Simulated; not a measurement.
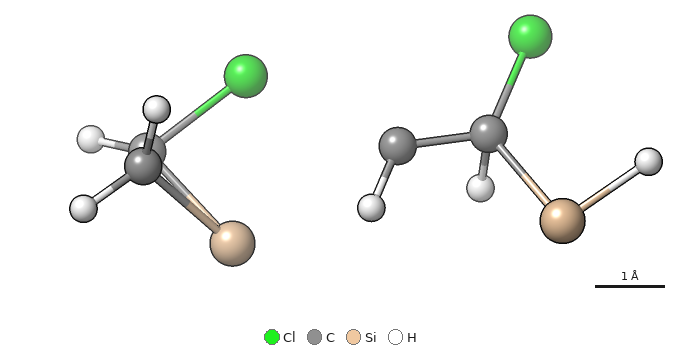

Two geometries of C2H3ClSi, drawn at one scale. One is the start of a relaxation, the other its converged end. The picture is a ball-and-stick view, seen at a tilt.

Level of theory: RKS PBE-D4/def2-SVP. Set-up: force threshold 0.03 eV/Å; at most 250 steps.

Question: Which of the two is the end point?

Answer: The left one is the relaxed one. The atom that moves furthest after the best rigid fit is an H atom (2.45 Å). Largest moves by element: H 2.45 Å, C 1.52 Å, Cl 1.00 Å, Si 0.97 Å. Near-neighbour distances that change, for instance: C–H 3.754 → 1.106 Å, H–Si 1.522 → 2.771 Å, C–Si 2.757 → 1.950 Å, Cl–Si 3.207 → 2.605 Å. New bonds form, among them: C–H (3.75 → 1.11 Å). Bonds break, among them: H–Si (1.52 → 2.77 Å). Among the angles between lasting bonds that change: Si–C–H 82.5° → 142.1°, C–C–H 80.2° → 129.3°, Si–C–C 116.7° → 68.6°. After 28 accepted moves (29 points after the start) the energy has fallen by 103.8 kcal/mol. Largest force component: 3.7 eV/Å at the start, 0.02 eV/Å at the end. The line search rejected the trial step at point 13 of the run, counted from 0.

A run of the calculation behind this (7 atoms in its input) took 41 s of wall time on 2 threads of Arm Neoverse V2. The command was `dft run in.yaml --threads 2 --pin off --events-out ev --progress --plain --max-ram 4352MiB`. The host was shared with other jobs. The program was a development build.
